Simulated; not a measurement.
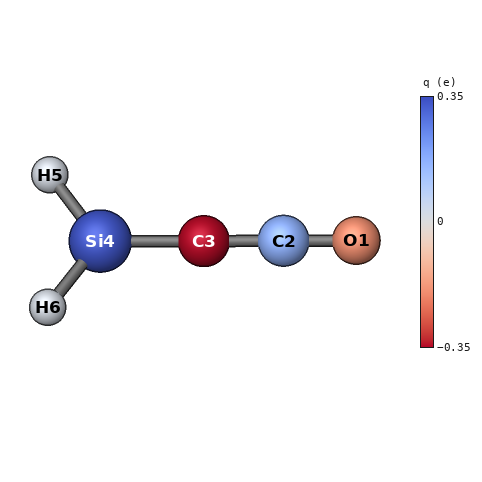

Atoms are coloured by their Mulliken charges. The computed structure is the end point of a PBE0-D4/def2-TZVP optimisation. No frequency run is at hand to confirm it as a minimum. Properties computed with RKS PBE0-D4/def2-TZVP.

Give the Mulliken charges atom by atom.

| atom | value (e) |
| --- | --- |
| O1 | −0.19 |
| C2 | 0.16 |
| C3 | −0.34 |
| Si4 | 0.33 |
| H5 | 0.02 |
| H6 | 0.02 |

Mulliken values depend strongly on the basis set and can even reverse the polarity of a bond.

Cost: the PBE0-D4/def2-TZVP run behind this (6 atoms in its input) took 12 s on 2 threads of Arm Neoverse V1. The host was shared, and the program was a development build.
